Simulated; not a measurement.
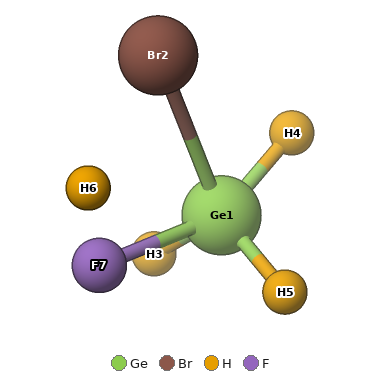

The system is the reacting system BrFGeH4 (fragments BrGeH₃ + FH where the first distance is long, FGeH₃ + BrH where the second is long); the picture shows the reference structure. First axis: distance Ge1–F7 (bond that forms). Second axis: distance H6–F7 (bond that breaks). Relaxed at each point: all other coordinates. Grid: 9 × 9 points. Points are written as (first, second). All energies are given in kcal/mol relative to a guessed transition structure relaxed with its forming and breaking bonds held. Energies and slopes of some neighbouring points disagree (a jump in structure or state, or too coarse a mesh). The reference is spin-restricted, so regions where a bond is pulled apart into radicals lie too high. The calculation used RKS B3LYP-D4/def2-SVP.

Its coordinates:

```xyz
7

Ge   -0.5822    0.0586   -0.4477
Br    0.3303    0.4856    2.1685
H    -0.7780   -1.3662   -0.9847
H    -1.9257    0.5193    0.1651
H    -0.0638    1.1375   -1.4043
H     1.5879   -0.2680    0.8250
F     1.4315   -0.5669   -0.3220
```

Range: distance Ge1–F7 (bond that forms) from 1.620 to 3.120 Å; distance H6–F7 (bond that breaks) from 0.819 to 2.619 Å.

> What landscape does the calculation give?

The lowest grid point is at (3.120 Å, 0.953 Å), −33 kcal/mol from a guessed transition structure relaxed with its forming and breaking bonds held. It lies in a valley that leaves the map towards separated partners. Some other grid points that lie below all their computed neighbours, which need not make them true minima: (1.731 Å, 1.819 Å) (3.2 kcal/mol higher). The highest grid point, (3.120 Å, 2.619 Å), lies 100 kcal/mol above the lowest.

```tsv
second ↓, first →	1.620	1.731	1.885	2.060	2.251	2.454	2.667	2.889	3.120
2.619	−21	−28	−24	−12	6	23	40	55	67
2.342	−21	−29	−26	−13	4	21	38	52	64
2.075	−22	−30	−27	−15	1	19	35	49	55
1.819	−22	−30	−28	−16	−1	16	32	39	42
1.576	−19	−28	−27	−16	−2	14	21	23	26
1.347	−12	−23	−23	−14	−1	3	3	4	5
1.137	1	−11	−14	−7	−12	−15	−18	−19	−19
0.953	21	5	0	−13	−22	−28	−31	−33	−33
0.819	52	33	15	0	−10	−16	−20	−22	−22
```

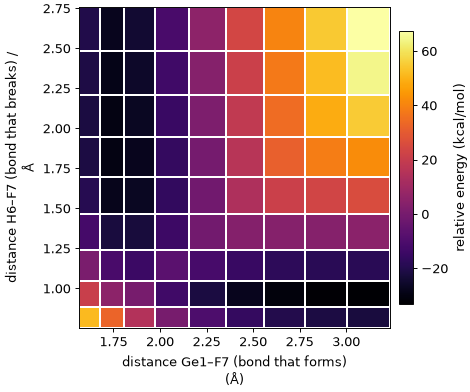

In the figure: one coloured cell a grid point.

Each point was launched as `dft run input.yaml --threads 1 --pin off --max-ram 2560MiB --backend cpu --events-out ev --progress --plain --runs-dir out`. The whole map (81 points run) took 20 min on 1 thread of Arm Neoverse V2, with other jobs on the host.
